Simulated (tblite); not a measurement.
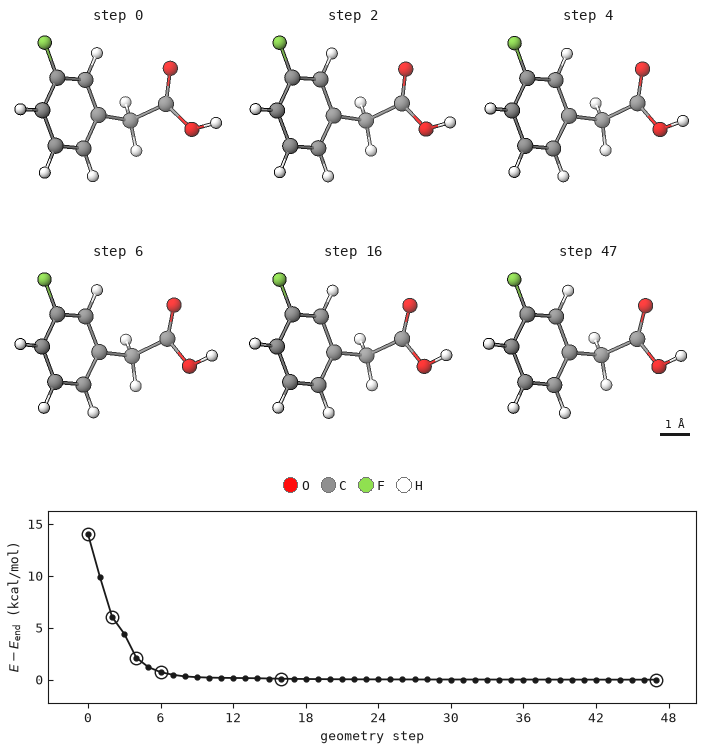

Frames of a relaxation of C8H7FO2, marked on the history of the run. A ball-and-stick model, seen at a tilt.

Level of theory: GFN2-xTB geometry optimisation, gas phase (tblite 0.8.0). 

Question: What happens along the run?

Answer: An H atom moves most after the best rigid fit: 0.22 Å. Largest moves by element: H 0.22 Å, O 0.20 Å, C 0.07 Å, F 0.04 Å. Among the contacts that change: C–O 1.395 → 1.337 Å, C–O 1.255 → 1.199 Å, C–H 1.107 → 1.079 Å, H–O 0.996 → 0.970 Å. Bond angles that change, for instance: C–O–H 127.4° → 110.7°, O–C–C 118.1° → 125.5°, O–C–C 118.0° → 111.5°. The energy falls by 14.0 kcal/mol in 47 geometry steps. From step 0 to 2: C and H atoms move most (0.04 Å), energy −8.00 kcal/mol. From step 2 to 4: an H atom moves most (0.10 Å), energy −3.92 kcal/mol. From step 4 to 6: O and H atoms move most (0.06 Å), energy −1.39 kcal/mol. From step 6 to 16: an H atom moves most (0.05 Å), energy −0.64 kcal/mol. From step 16 to 47: H atoms move most (0.06 Å), energy −0.09 kcal/mol.

```json
{"step": "0", "E − E(0), kcal/mol": "0.00"}
{"step": "1", "E − E(0), kcal/mol": "-4.17"}
{"step": "2", "E − E(0), kcal/mol": "-8.00"}
{"step": "3", "E − E(0), kcal/mol": "-9.61"}
{"step": "4", "E − E(0), kcal/mol": "-11.92"}
{"step": "5", "E − E(0), kcal/mol": "-12.83"}
{"step": "6", "E − E(0), kcal/mol": "-13.31"}
{"step": "7", "E − E(0), kcal/mol": "-13.56"}
{"step": "8", "E − E(0), kcal/mol": "-13.72"}
{"step": "9", "E − E(0), kcal/mol": "-13.80"}
{"step": "10", "E − E(0), kcal/mol": "-13.84"}
{"step": "12", "E − E(0), kcal/mol": "-13.87"}
{"step": "14", "E − E(0), kcal/mol": "-13.90"}
{"step": "16", "E − E(0), kcal/mol": "-13.95"}
{"step": "18", "E − E(0), kcal/mol": "-13.97"}
{"step": "20", "E − E(0), kcal/mol": "-13.99"}
{"step": "22", "E − E(0), kcal/mol": "-14.01"}
{"step": "24", "E − E(0), kcal/mol": "-14.01"}
{"step": "26", "E − E(0), kcal/mol": "-14.02"}
{"step": "28", "E − E(0), kcal/mol": "-14.02"}
{"step": "29", "E − E(0), kcal/mol": "-14.02"}
{"step": "31", "E − E(0), kcal/mol": "-14.03"}
{"step": "33", "E − E(0), kcal/mol": "-14.03"}
{"step": "35", "E − E(0), kcal/mol": "-14.03"}
{"step": "37", "E − E(0), kcal/mol": "-14.03"}
{"step": "39", "E − E(0), kcal/mol": "-14.03"}
{"step": "41", "E − E(0), kcal/mol": "-14.04"}
{"step": "43", "E − E(0), kcal/mol": "-14.04"}
{"step": "45", "E − E(0), kcal/mol": "-14.04"}
{"step": "47", "E − E(0), kcal/mol": "-14.04"}
```

Time and hardware: the GFN2-xTB geometry optimisation behind this (18 atoms in its input) took 0.22 s of wall time on 2 threads of AMD EPYC 9R45, with a peak memory of 0.18 GiB. The host was shared with other jobs, which can slow a run.
